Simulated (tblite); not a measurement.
# Geometry relaxation of C₂H₈BF₂NSi (part 1 of 3)

- system: C₂H₈BF₂NSi, SMILES CN(C)[SiH2]B(F)F
- method: GFN2-xTB geometry optimisation, gas phase (tblite 0.8.0)

It belongs to a series of runs on one base structure; here: H on Si replaced by BF2.

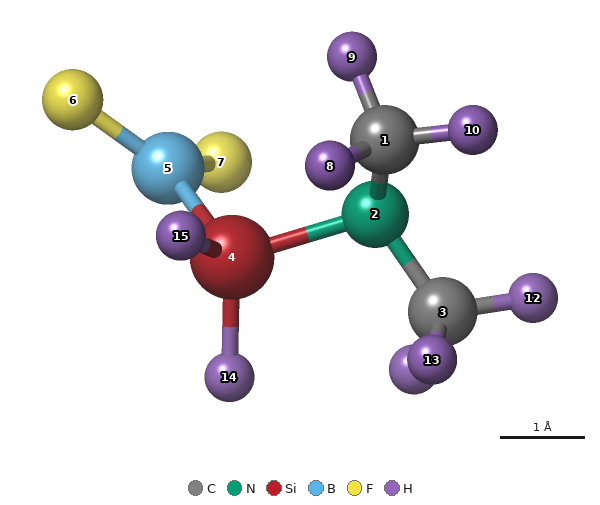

Fig. 1: The structure as given in the input (ball-and-stick view, seen at a tilt; atoms are numbered from 1 in the order of the input). Bond lengths as drawn: B–F 1.44 to 1.45 Å, B–Si 1.94 Å, C–H 1.11 to 1.13 Å, C–N 1.42 to 1.43 Å, H–Si 1.46 to 1.47 Å and N–Si 1.80 Å.

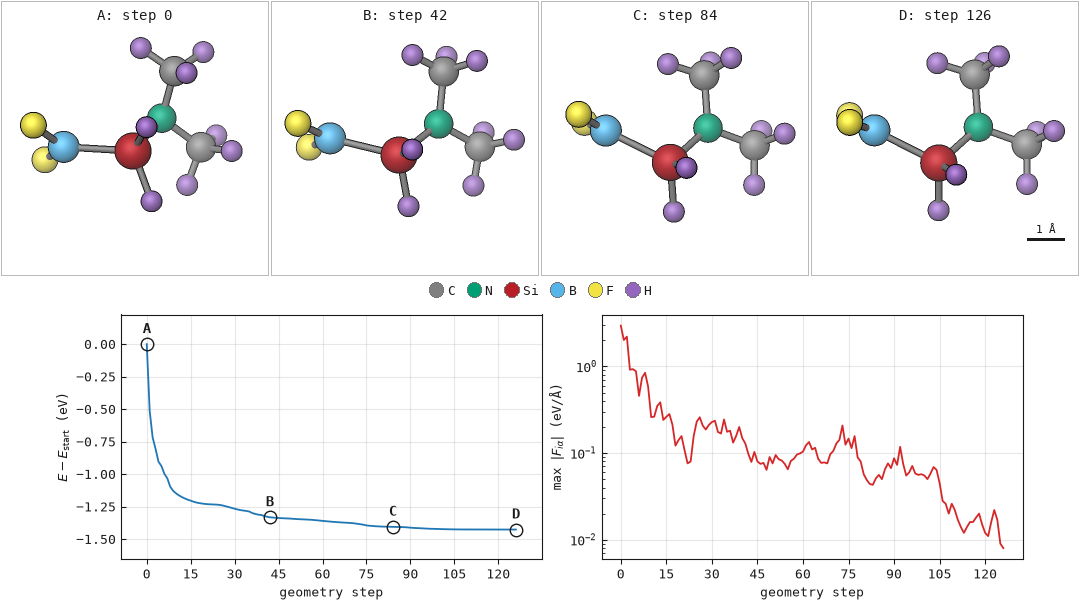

Fig. 2: Frames of the relaxation (ball-and-stick view, seen at a tilt) above the curves, on which the letters mark them (steps are counted from 0).

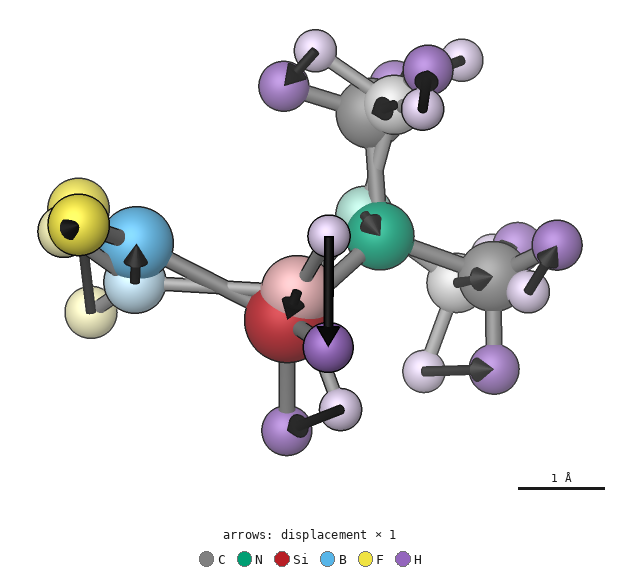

Fig. 3: Start (faint) and end (solid) with the displacements as black arrows, at true length (ball-and-stick view, seen at a tilt). The two geometries are laid on each other by the best rigid fit. The largest moves after the best rigid fit, 1.30 Å, are those of F7 and H15. By element the largest moves are H 1.30 Å, F 1.30 Å, C 0.61 Å, B 0.51 Å, N 0.40 Å, Si 0.39 Å. Among the contacts that change: B5–F6 1.454 → 1.323 Å, B5–F7 1.439 → 1.321 Å, N2–Si4 1.799 → 1.722 Å, Si4–B5 1.937 → 1.978 Å. Among the angles that change: C1–N2–Si4 107.2° → 123.8°, C3–N2–Si4 108.0° → 120.7°, F6–B5–F7 122.6° → 111.3°. The energy falls by 1.426 eV in 126 geometry steps. Largest force component: 3 eV/Å at the start, 0.008 eV/Å at the end. (Atoms are counted from 1 in the order of the input.)

The input that produced these results follows, with the program's output.

### Input file
```
{"job": {"kind": "relax", "xc": "GFN2-xTB", "basis": "xTB"}, "charge": 0, "multiplicity": 1}
C     -0.810500     1.215600     0.721600
N     -0.354000    -0.118300     0.521300
C     -1.364200    -1.111100     0.349700
Si     0.676800    -0.111700    -0.953600
B      2.497300    -0.109500    -0.292500
F      3.346000     0.991100    -0.721200
F      2.916500    -1.074200     0.690200
H     -1.024500     1.726900    -0.248800
H      0.017900     1.812000     1.176200
H     -1.722500     1.283900     1.385300
H     -0.869900    -2.044000    -0.005200
H     -1.917800    -1.386600     1.274500
H     -2.102400    -0.847600    -0.455300
H      0.353300    -1.306700    -1.743100
H      0.353600     1.088300    -1.721000
```

The first line tells a small driver script what to run in tblite; the rest is the geometry in Å.

Launched with:
```bash
OMP_NUM_THREADS=1 python <driver script> task.json out
```

### The program's output
```
step      E/eV     max force
  0    -646.67287    3.640
  1    -647.18668    2.392
  2    -647.38961    2.341
  3    -647.47805    0.953
  4    -647.57666    1.024
  5    -647.60990    0.952
  6    -647.66949    0.459
  7    -647.70402    0.765
  8    -647.76911    0.893
  9    -647.80079    0.627
 10    -647.82043    0.341
 11    -647.83632    0.393
 12    -647.84887    0.382
 13    -647.85982    0.411
 14    -647.86937    0.243
 15    -647.87668    0.280
 16    -647.88463    0.296
 17    -647.89127    0.216
 18    -647.89550    0.160
 19    -647.89909    0.147
 20    -647.90200    0.168
 21    -647.90394    0.128
 22    -647.90516    0.080
 23    -647.90609    0.080
 24    -647.90737    0.168
 25    -647.90982    0.266
 26    -647.91416    0.328
 27    -647.92004    0.288
 28    -647.92599    0.248
 29    -647.93237    0.259
 30    -647.93868    0.263
 31    -647.94454    0.298
 32    -647.94936    0.198
 33    -647.95273    0.176
 34    -647.95580    0.300
 35    -647.96032    0.208
 36    -647.97185    0.193
 37    -647.97834    0.162
 38    -647.98395    0.212
 39    -647.98636    0.245
 40    -647.99360    0.189
 41    -648.00038    0.147
 42    -648.00437    0.125
 43    -648.00629    0.109
 44    -648.00832    0.110
 45    -648.01001    0.092
 46    -648.01134    0.080
 47    -648.01236    0.078
 48    -648.01332    0.080
 49    -648.01460    0.100
 50    -648.01621    0.096
 51    -648.01774    0.097
 52    -648.01906    0.087
 53    -648.02014    0.084
 54    -648.02110    0.076
 55    -648.02216    0.090
 56    -648.02354    0.111
 57    -648.02530    0.108
 58    -648.02738    0.115
 59    -648.02972    0.125
 60    -648.03204    0.106
 61    -648.03423    0.125
 62    -648.03621    0.138
 63    -648.03825    0.122
 64    -648.04012    0.119
 65    -648.04183    0.091
 66    -648.04345    0.101
 67    -648.04484    0.094
 68    -648.04605    0.092
 69    -648.04735    0.103
 70    -648.04900    0.114
 71    -648.05158    0.148
 72    -648.05478    0.165
 73    -648.05829    0.262
 74    -648.06164    0.166
 75    -648.06701    0.157
 76    -648.06948    0.123
 77    -648.07101    0.187
 78    -648.07319    0.115
 79    -648.07416    0.095
 80    -648.07559    0.080
 81    -648.07622    0.070
 82    -648.07676    0.057
 83    -648.07731    0.054
 84    -648.07799    0.066
 85    -648.07863    0.064
 86    -648.07915    0.064
 87    -648.07966    0.078
 88    -648.08059    0.095
 89    -648.08221    0.077
 90    -648.08433    0.095
 91    -648.08604    0.088
 92    -648.08720    0.137
 93    -648.08815    0.083
 94    -648.08936    0.082
 95    -648.09073    0.079
 96    -648.09191    0.080
 97    -648.09281    0.071
 98    -648.09342    0.058
 99    -648.09395    0.059
100    -648.09477    0.065
101    -648.09547    0.063
102    -648.09608    0.064
103    -648.09660    0.069
104    -648.09706    0.065
105    -648.09742    0.046
106    -648.09769    0.028
107    -648.09788    0.026
108    -648.09799    0.022
109    -648.09809    0.029
110    -648.09815    0.024
111    -648.09820    0.018
112    -648.09825    0.016
113    -648.09829    0.013
114    -648.09832    0.016
115    -648.09836    0.017
116    -648.09842    0.018
117    -648.09849    0.022
118    -648.09856    0.021
119    -648.09861    0.019
120    -648.09864    0.018
121    -648.09867    0.015
122    -648.09871    0.018
123    -648.09875    0.025
124    -648.09879    0.019
125    -648.09881    0.013
126    -648.09882    0.009
```

### Trajectory as extended XYZ (Å, eV, eV/Å), 32 of the 127 frames kept, from step=0 to step=126
```
15
Properties=species:S:1:pos:R:3:forces:R:3 step=0 energy=-646.67287
C    -0.8105    1.2156    0.7216   -0.6750   1.6780   0.6350
N    -0.3540   -0.1183    0.5213    0.9850  -0.3850  -1.4120
C    -1.3642   -1.1111    0.3497   -1.1270  -1.3380  -0.4230
Si    0.6768   -0.1117   -0.9536   -0.0450  -0.4360   0.6780
B     2.4973   -0.1095   -0.2925    2.4090   0.3860   1.1940
F     3.3460    0.9911   -0.7212   -1.3730  -2.9570   1.4840
F     2.9165   -1.0742    0.6902   -0.2830   2.6930  -2.4330
H    -1.0245    1.7269   -0.2488   -0.4530  -0.0840   0.7440
H     0.0179    1.8120    1.1762   -0.6050  -0.4250  -0.0610
H    -1.7225    1.2839    1.3853    0.9770  -0.1950  -0.6070
H    -0.8699   -2.0440   -0.0052   -0.3830   0.5030   0.4180
H    -1.9178   -1.3866    1.2745    0.3510   0.5400  -0.3780
H    -2.1024   -0.8476   -0.4553    0.2470  -0.0980   0.6810
H     0.3533   -1.3067   -1.7431    0.0060   0.1180  -0.1690
H     0.3536    1.0883   -1.7210   -0.0310   0.0000  -0.3510
15
Properties=species:S:1:pos:R:3:forces:R:3 step=4 energy=-647.57666
C    -0.8176    1.2372    0.7248   -0.0890  -0.0150   0.0200
N    -0.3620   -0.1190    0.4480    0.0770   0.0160  -0.2260
C    -1.3895   -1.1351    0.3351   -0.0800   0.0150  -0.0430
Si    0.7062   -0.1282   -0.9361   -0.7290   0.0520  -0.4080
B     2.4926   -0.0870   -0.2792    0.9300   0.0510   0.4250
F     3.3532    0.8533   -0.6270    0.2280  -0.1360   0.1260
F     2.9730   -0.9474    0.6003    0.2250   0.1530  -0.0970
H    -1.0726    1.7432   -0.2070   -0.2870   0.2500   0.0540
H    -0.0064    1.7993    1.1897   -0.0190  -0.0900   0.0580
H    -1.6862    1.2653    1.3743   -0.0140  -0.2160   0.1750
H    -0.8920   -2.0473    0.0149   -0.1620  -0.0780   0.0850
H    -1.9030   -1.3446    1.2715    0.0420   0.2660   0.1600
H    -2.1159   -0.8545   -0.4267   -0.3100  -0.0950  -0.0210
H     0.3573   -1.2946   -1.7588    0.0880   0.0340  -0.1280
H     0.3587    1.0673   -1.7456    0.1000  -0.2070  -0.1810
15
Properties=species:S:1:pos:R:3:forces:R:3 step=8 energy=-647.76911
C    -0.8455    1.2339    0.7225   -0.1070  -0.0760   0.0490
N    -0.3957   -0.1064    0.3612   -0.2010   0.0910  -0.2010
C    -1.4273   -1.1274    0.3258   -0.0760   0.1100   0.0790
Si    0.6900   -0.1266   -0.9937    0.8440  -0.0080   0.2910
B     2.5610   -0.0635   -0.2409   -0.0650  -0.0470  -0.1870
F     3.4783    0.8251   -0.5770   -0.0710   0.2840  -0.2150
F     3.0939   -0.9206    0.6059   -0.2000  -0.2690   0.1590
H    -1.1736    1.8148   -0.1537   -0.0030  -0.0700   0.2270
H    -0.0239    1.7674    1.2081   -0.0430  -0.0580  -0.1220
H    -1.6761    1.1892    1.4238   -0.0090  -0.1320   0.0690
H    -0.9538   -2.0708    0.0490   -0.1630   0.1080   0.0650
H    -1.8828   -1.2461    1.3115   -0.0060   0.0870  -0.0260
H    -2.2063   -0.8903   -0.4099   -0.0400  -0.1010   0.1250
H     0.3783   -1.2987   -1.8177    0.1020  -0.0530  -0.0370
H     0.3790    1.0281   -1.8367    0.0370   0.1330  -0.2770
15
Properties=species:S:1:pos:R:3:forces:R:3 step=12 energy=-647.84887
C    -0.8709    1.2194    0.7303    0.0510  -0.0050  -0.0020
N    -0.4290   -0.0885    0.2786    0.0620  -0.0260  -0.0490
C    -1.4541   -1.1084    0.3269    0.0070  -0.0190  -0.0530
Si    0.7610   -0.1194   -0.9971   -0.3490   0.0710  -0.1390
B     2.6129   -0.0616   -0.2402    0.0090  -0.0120  -0.0290
F     3.5199    0.8428   -0.5803   -0.1260  -0.0660  -0.0020
F     3.1165   -0.9339    0.6192   -0.1250   0.0860  -0.1070
H    -1.2308    1.8418   -0.0945   -0.1020   0.0010  -0.0070
H    -0.0379    1.7424    1.1991    0.0570   0.0050   0.0140
H    -1.6727    1.1271    1.4611    0.0390  -0.0990   0.0300
H    -1.0091   -2.0668    0.0774    0.0270  -0.0380   0.0010
H    -1.8751   -1.1802    1.3314    0.0170   0.0770   0.0200
H    -2.2649   -0.9209   -0.3830   -0.0940   0.0570   0.0090
H     0.4186   -1.2962   -1.8386    0.2510   0.1150   0.2110
H     0.4111    1.0103   -1.9121    0.2750  -0.1480   0.1010
15
Properties=species:S:1:pos:R:3:forces:R:3 step=16 energy=-647.88463
C    -0.8768    1.2100    0.7342   -0.0300   0.0190   0.0120
N    -0.4502   -0.0808    0.2298   -0.0720   0.0070   0.1160
C    -1.4707   -1.1008    0.3200   -0.0400   0.0030   0.0180
Si    0.7617   -0.1026   -1.0058    0.1030  -0.0420   0.1240
B     2.6123   -0.0603   -0.2566   -0.1790   0.0940   0.0500
F     3.5175    0.8443   -0.5870    0.0270   0.0190  -0.0550
F     3.1008   -0.9296    0.6082   -0.0030  -0.0510   0.0030
H    -1.2817    1.8507   -0.0570   -0.0310  -0.0080   0.0210
H    -0.0343    1.7291    1.1939    0.0050  -0.0180  -0.0330
H    -1.6550    1.0727    1.4852    0.0760   0.0140   0.0480
H    -1.0346   -2.0697    0.0919   -0.0060   0.0210  -0.0370
H    -1.8643   -1.1296    1.3397    0.0280  -0.0350  -0.0170
H    -2.3104   -0.9246   -0.3625    0.0240   0.0230  -0.0140
H     0.4939   -1.2881   -1.8112    0.0350  -0.2820  -0.0700
H     0.4876    0.9873   -1.9447    0.0630   0.2370  -0.1660
15
Properties=species:S:1:pos:R:3:forces:R:3 step=20 energy=-647.90200
C    -0.8817    1.2083    0.7393    0.0120  -0.0230   0.0180
N    -0.4615   -0.0787    0.2243    0.0510  -0.0010  -0.0900
C    -1.4820   -1.0971    0.3180    0.0190   0.0140  -0.0050
Si    0.7588   -0.0992   -1.0068   -0.0610   0.0040  -0.1570
B     2.5900   -0.0422   -0.2484    0.0600   0.0280   0.0750
F     3.5074    0.8438   -0.6020   -0.0190  -0.0290   0.0100
F     3.0816   -0.9320    0.5966    0.0030   0.0350  -0.0120
H    -1.3102    1.8505   -0.0381   -0.0230  -0.0130   0.0390
H    -0.0289    1.7228    1.1831    0.0100   0.0340  -0.0430
H    -1.6347    1.0540    1.5099    0.0060   0.0690   0.0830
H    -1.0456   -2.0656    0.0885   -0.0300   0.0190  -0.0450
H    -1.8583   -1.1190    1.3427   -0.0440  -0.0790   0.0100
H    -2.3263   -0.9186   -0.3575    0.0100   0.0110  -0.0050
H     0.5431   -1.3265   -1.7961    0.0060   0.0310   0.0720
H     0.5436    1.0074   -1.9754    0.0010  -0.1010   0.0520
15
Properties=species:S:1:pos:R:3:forces:R:3 step=24 energy=-647.90737
C    -0.8816    1.2053    0.7442    0.0120   0.0200  -0.0020
N    -0.4647   -0.0762    0.2096   -0.0560   0.0130   0.0540
C    -1.4851   -1.0942    0.3153   -0.0140  -0.0100  -0.0320
Si    0.7564   -0.0984   -1.0214    0.0570  -0.0150   0.1570
B     2.5845   -0.0316   -0.2383   -0.0210  -0.0200  -0.0500
F     3.5069    0.8424   -0.6044    0.0200   0.0400   0.0120
F     3.0795   -0.9283    0.5954    0.0040   0.0050   0.0520
H    -1.3277    1.8484   -0.0219   -0.0350  -0.0010   0.0140
H    -0.0241    1.7264    1.1705    0.0360   0.0150  -0.0390
H    -1.6210    1.0573    1.5324    0.0720  -0.0070   0.0140
H    -1.0553   -2.0626    0.0780    0.0080  -0.0160  -0.0520
H    -1.8610   -1.1272    1.3420    0.0240  -0.0170  -0.0410
H    -2.3320   -0.9139   -0.3555   -0.0260   0.0220  -0.0070
H     0.5601   -1.3394   -1.7819   -0.0280  -0.0340  -0.0020
H     0.5606    1.0001   -1.9859   -0.0530   0.0060  -0.0770
15
Properties=species:S:1:pos:R:3:forces:R:3 step=28 energy=-647.92599
C    -0.8736    1.2121    0.7663   -0.0170  -0.0420  -0.0250
N    -0.5069   -0.0583    0.1685    0.1870  -0.0600   0.1520
C    -1.5120   -1.0942    0.2766   -0.0160   0.1180  -0.0080
Si    0.7572   -0.0991   -1.0132    0.1330  -0.0270   0.0610
B     2.5882   -0.0053   -0.2196   -0.0770   0.0080  -0.0120
F     3.5176    0.8586   -0.5962   -0.0290   0.0000   0.0190
F     3.0776   -0.8960    0.6266   -0.0150   0.0510   0.0070
H    -1.4335    1.8398    0.0649    0.0180   0.0460  -0.0170
H     0.0227    1.7552    1.0834   -0.0960  -0.1000  -0.1340
H    -1.5071    1.0657    1.6432    0.0800  -0.1360   0.0130
H    -1.0956   -2.0597   -0.0084    0.0060   0.1730  -0.0760
H    -1.8576   -1.1739    1.3089    0.0310   0.0470   0.0730
H    -2.3804   -0.8791   -0.3508   -0.0890  -0.0350  -0.0820
H     0.6104   -1.3870   -1.7072   -0.0560  -0.0240   0.0080
H     0.5888    0.9291   -2.0649   -0.0590  -0.0190   0.0220
15
Properties=species:S:1:pos:R:3:forces:R:3 step=33 energy=-647.95273
C    -0.8592    1.2095    0.7776    0.0640  -0.0420  -0.0170
N    -0.4904   -0.0678    0.2027   -0.0690   0.0430  -0.1070
C    -1.5282   -1.0747    0.2430    0.0230   0.0000  -0.0070
Si    0.7620   -0.1147   -0.9944   -0.0270  -0.0360   0.0390
B     2.5737    0.0167   -0.2017   -0.0160   0.0240   0.0270
F     3.4986    0.8790   -0.5860    0.0260   0.0490  -0.0070
F     3.0591   -0.8538    0.6643    0.0240   0.0060   0.0520
H    -1.4930    1.8168    0.1158   -0.0140  -0.1680   0.0360
H     0.0509    1.7752    0.9700    0.0240   0.0590   0.0310
H    -1.3841    1.0668    1.7247    0.0030  -0.0590  -0.0330
H    -1.1102   -2.0064   -0.1240   -0.0320  -0.0620  -0.0110
H    -1.8522   -1.2321    1.2748   -0.0380   0.0840  -0.0030
H    -2.4058   -0.8356   -0.3711    0.0740   0.1440   0.0690
H     0.6098   -1.4289   -1.6297   -0.0080  -0.0720  -0.0440
H     0.5645    0.8579   -2.0881   -0.0350   0.0300  -0.0240
15
Properties=species:S:1:pos:R:3:forces:R:3 step=37 energy=-647.97834
C    -0.8399    1.1869    0.7982    0.0160  -0.0180  -0.0360
N    -0.5160   -0.0544    0.1408    0.1300  -0.0760   0.0470
C    -1.5599   -1.0446    0.2033   -0.0240   0.0210  -0.0370
Si    0.7730   -0.1368   -0.9995    0.1320  -0.0260  -0.0370
B     2.5722    0.0610   -0.1699    0.0020  -0.0320  -0.0430
F     3.5046    0.9100   -0.5715   -0.0570   0.0420   0.0080
F     3.0590   -0.7924    0.7151   -0.0300   0.0550   0.0370
H    -1.6088    1.7423    0.2471    0.0160   0.0230   0.0320
H     0.0631    1.7959    0.8514   -0.1220   0.0480   0.0780
H    -1.2174    0.9974    1.8089    0.0830   0.0140  -0.0480
H    -1.1826   -1.9652   -0.2323   -0.1130  -0.0440   0.1070
H    -1.8480   -1.2114    1.2446    0.0400  -0.0720  -0.0040
H    -2.4564   -0.7466   -0.3470   -0.0550   0.0990  -0.0640
H     0.6665   -1.4937   -1.5503   -0.0090  -0.0650  -0.0370
H     0.5862    0.7596   -2.1608   -0.0100   0.0320  -0.0040
15
Properties=species:S:1:pos:R:3:forces:R:3 step=41 energy=-648.00038
C    -0.8064    1.1584    0.8043   -0.0180  -0.0070   0.0070
N    -0.4886   -0.0721    0.1266   -0.0020  -0.0170   0.0500
C    -1.5799   -1.0108    0.1662   -0.0190   0.0070   0.0170
Si    0.7996   -0.1784   -1.0111   -0.1080  -0.0610  -0.0640
B     2.5646    0.0891   -0.1501    0.0380  -0.0670  -0.0970
F     3.4790    0.9533   -0.5574   -0.0020   0.0480   0.0410
F     3.0441   -0.7219    0.7764    0.0080   0.0810   0.0450
H    -1.6698    1.6522    0.3448    0.0020   0.0410  -0.0380
H     0.0415    1.8360    0.7658    0.0360   0.0370   0.0340
H    -1.0580    0.9521    1.8468    0.0170   0.0260   0.1020
H    -1.2602   -1.9284   -0.3141   -0.1290  -0.0700  -0.0030
H    -1.8438   -1.2222    1.2076   -0.0220  -0.0080  -0.0480
H    -2.4721   -0.6254   -0.3445    0.0640  -0.0280   0.0180
H     0.6792   -1.5643   -1.4961    0.0600   0.0400  -0.0410
H     0.5664    0.6905   -2.1871    0.0760  -0.0200  -0.0230
15
Properties=species:S:1:pos:R:3:forces:R:3 step=45 energy=-648.01001
C    -0.8007    1.1509    0.8127    0.0800   0.0240   0.0380
N    -0.4863   -0.0761    0.1201   -0.0040  -0.0440  -0.0110
C    -1.5905   -1.0034    0.1557   -0.0040  -0.0400   0.0250
Si    0.7976   -0.1953   -1.0245    0.0380   0.0160   0.0300
B     2.5675    0.0872   -0.1638   -0.0190   0.0330   0.0180
F     3.4695    0.9756   -0.5484   -0.0240   0.0150  -0.0100
F     3.0383   -0.6851    0.8000   -0.0040   0.0390   0.0040
H    -1.6876    1.6323    0.3809    0.0520  -0.0100   0.0240
H     0.0333    1.8500    0.7525   -0.0250  -0.0710  -0.0130
H    -1.0043    0.9414    1.8688   -0.0220   0.0240  -0.0300
H    -1.3153   -1.9349   -0.3304    0.0020   0.0640  -0.0330
H    -1.8473   -1.2229    1.1948   -0.0550   0.0130   0.0410
H    -2.4768   -0.5930   -0.3399   -0.0170  -0.0090  -0.0130
H     0.7073   -1.5860   -1.4898   -0.0200  -0.0150  -0.0620
H     0.5907    0.6674   -2.2107    0.0200  -0.0390  -0.0090
```

Cost: the GFN2-xTB geometry optimisation behind this (15 atoms in its input) took 1.3 s of wall time on one thread of Arm Neoverse N1, with a peak memory of 0.18 GiB. The host was shared with other jobs.
